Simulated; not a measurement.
Input

```
crystal:
  periodic: [false, false, false]
  atoms:
    - {symbol: Ti, position_ang: [0.050047, 0.161902, 0.453844]}
    - {symbol: C, position_ang: [0.450890, 0.068797, 2.828701]}
    - {symbol: C, position_ang: [0.251891, -1.264189, 2.367322]}
    - {symbol: C, position_ang: [-1.097383, -1.375486, 1.912300]}
    - {symbol: C, position_ang: [-1.724729, -0.110268, 2.079896]}
    - {symbol: C, position_ang: [-0.761999, 0.785925, 2.638669]}
    - {symbol: H, position_ang: [1.396892, 0.487479, 3.190381]}
    - {symbol: H, position_ang: [1.010175, -2.056717, 2.346967]}
    - {symbol: H, position_ang: [-1.561252, -2.272130, 1.482871]}
    - {symbol: H, position_ang: [-2.753636, 0.143188, 1.794498]}
    - {symbol: H, position_ang: [-0.922355, 1.848608, 2.860586]}
    - {symbol: O, position_ang: [1.839985, 0.536660, 0.371789]}
    - {symbol: C, position_ang: [2.513100, 1.211792, -0.667687]}
    - {symbol: C, position_ang: [2.911571, 0.269827, -1.800482]}
    - {symbol: H, position_ang: [1.869164, 2.032903, -1.068935]}
    - {symbol: H, position_ang: [3.422760, 1.696131, -0.238523]}
    - {symbol: H, position_ang: [3.469546, 0.815737, -2.588962]}
    - {symbol: H, position_ang: [3.556895, -0.547981, -1.419459]}
    - {symbol: H, position_ang: [2.010482, -0.186061, -2.257437]}
    - {symbol: O, position_ang: [-0.714752, 1.655144, -0.210489]}
    - {symbol: C, position_ang: [-1.684917, 2.658371, -0.158806]}
    - {symbol: C, position_ang: [-2.874897, 2.333484, -1.056859]}
    - {symbol: H, position_ang: [-2.031710, 2.807911, 0.893946]}
    - {symbol: H, position_ang: [-1.221798, 3.623213, -0.475107]}
    - {symbol: H, position_ang: [-3.625274, 3.150120, -1.029070]}
    - {symbol: H, position_ang: [-2.544234, 2.195858, -2.105820]}
    - {symbol: H, position_ang: [-3.366631, 1.394607, -0.729864]}
    - {symbol: O, position_ang: [-0.227701, -1.051639, -0.861429]}
    - {symbol: C, position_ang: [-0.369552, -2.374755, -1.283651]}
    - {symbol: C, position_ang: [0.903780, -3.193720, -1.081033]}
    - {symbol: H, position_ang: [-1.220624, -2.860676, -0.741964]}
    - {symbol: H, position_ang: [-0.652085, -2.375534, -2.364770]}
    - {symbol: H, position_ang: [0.766883, -4.232072, -1.447810]}
    - {symbol: H, position_ang: [1.754804, -2.738655, -1.627564]}
    - {symbol: H, position_ang: [1.176662, -3.237753, -0.006073]}
basis:
  gaussian: {orbitals: def2-TZVP, fitting: {mean_field: def2-universal-jkfit}, initial_orbitals: start.molden}
hamiltonian: {xc: pbe0, dispersion: d4}
scf: {omitted_lower_state_checks: [starts]}
output: {orbitals: {seedname: orbitals}}
```

Run with:

```sh
dft run in.yaml --threads 2 --pin off --events-out ev --progress --plain --max-ram 32768MiB --backend cuda --devices 0, --max-vram 18GiB
```

Geometry: PBE-D4/def2-SVP.

Method: RKS PBE0-D4/def2-TZVP.

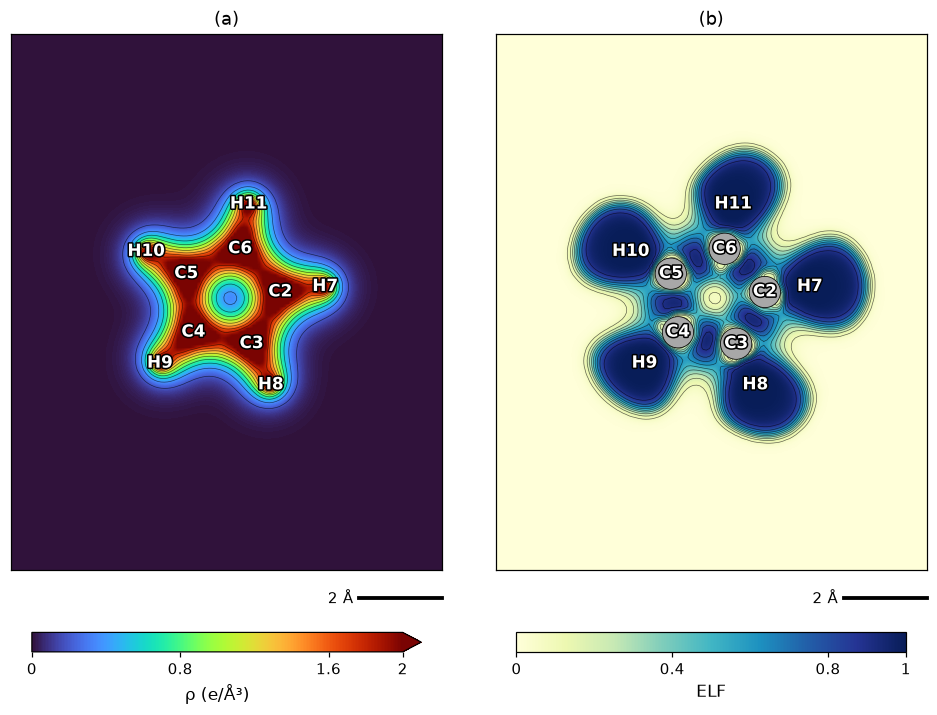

C$_{11}$H$_{20}$O$_{3}$Ti. (a) total electron density; (b) ELF on the plane of atoms C4, C5 and C6. Grey discs cover the atomic cores in the ELF map.

### Interpret the plot.

Atoms in the plane: C and H. C–C (1.42 Å): ρ at the midpoint is about 2 e/Å³; the ELF peaks at about 0.95 between the atoms; localised, covalent bonding. C–H (1.10 Å): the density is about 2 e/Å³ at the midpoint; the ELF climbs to about 1 towards the hydrogen, as it does in any bond to H (a covalent bond by its length).

The PBE0-D4/def2-TZVP single point behind this (35 atoms in its input) took 10 s of wall time on one NVIDIA H100 GPU, with 2 threads of AMD EPYC 7R13. The host and GPU were shared, so the time is rough. The program was a development build.
